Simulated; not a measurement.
```xyz
7
charge 0, multiplicity 1
O     1.3698    0.2014   -0.3336
C     0.0232    0.1185   -0.2135
C    -0.5074   -0.4840    0.8626
Al   -1.6989    0.5903   -1.1026
H    -1.5977   -0.5509    0.9594
H     0.0567   -0.9294    1.6789
H     1.5837    0.6564   -1.1503
```

What structure does this define?

Formula C2H3AlO. The point group is Cs. All atoms lie on one plane. Coordination: 1 O bent; 2 C trigonal planar.

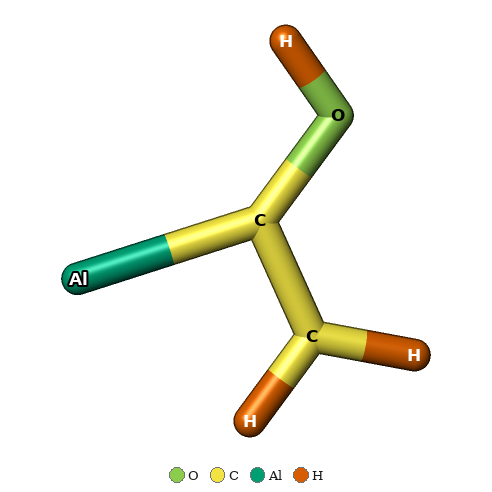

Figure made from data computed with an electronic-structure code.

Time and hardware: the CCSD(T)/def2-TZVPP run behind this (7 atoms in its input) needed 18 s (wall time) on 2 threads of Intel Xeon 6975P-C. The host was shared, so the time is rough. The program was a development build.
